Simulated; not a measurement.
# B on Sr(100): the work function

The potential energy of an electron, averaged over planes parallel to the surface, for a clean slab of Sr(100) and one with B on its upper face (PBE). Zero is each slab's Fermi level.

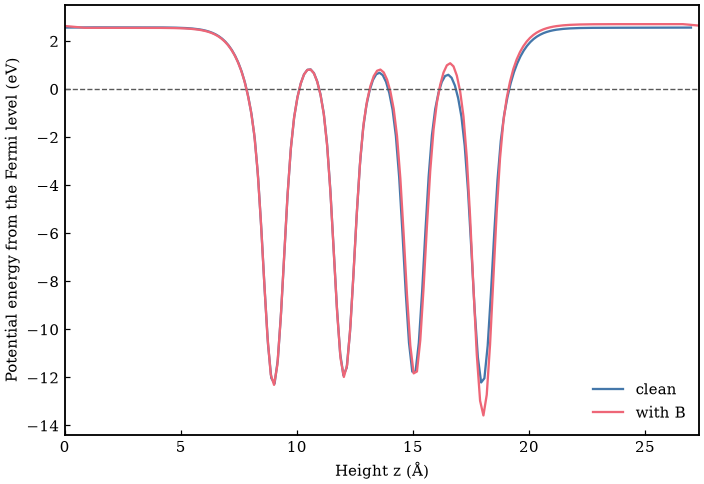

There is one B atom to 37.0 Å² of surface. B raises the work function of the covered face from 2.55 to 2.70 eV; the bare lower face of the same slab stays at 2.55 eV. A rise means that the layer carries a dipole with its negative end outwards, of 0.03 e Å for each adsorbate. The slopes at the cell's edges are the counter-step of the dipole correction.

Values given without a source come from calculations.

Measured cost of the runs behind these results (PBE, cutoff 420 eV), all on 8 threads of Arm Neoverse V2, shared host:

| run | formula | atoms | k-mesh | wall time |
| --- | --- | --- | --- | --- |
| relaxation of atoms | Sr | 4 | 7×7×1 | 4.5 s |
| relaxation of atoms and DOS | Sr8B | 18 | 4×4×1 | 98 s |
